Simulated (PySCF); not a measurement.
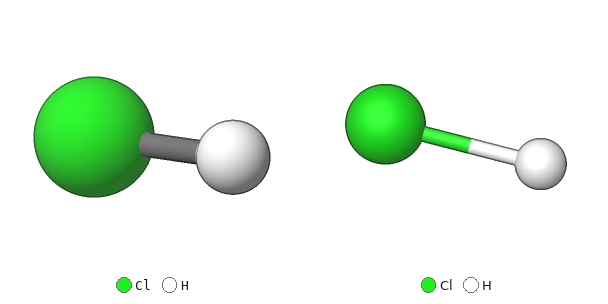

Two views of one molecule.

Computed geometry: PBE0-D3(BJ)/def2-SVP optimisation. No frequency run is at hand to confirm it as a minimum.

Q: Give the formula.

A: HCl, 2 atoms: 1 hydrogen and 1 chlorine.

Q: What is its SMILES?

A: Cl

Q: Give the symmetry (Schoenflies symbol).

A: C∞v.

Q: How many bonds of each kind are drawn?

A: 1 Cl–H.

Time and hardware: the PBE0-D3(BJ)/def2-SVP geometry optimisation behind this (2 atoms in its input) took 0.76 s of wall time on one thread of Arm Neoverse V1, with a peak memory of 0.21 GiB. The host was shared, so the time is rough.
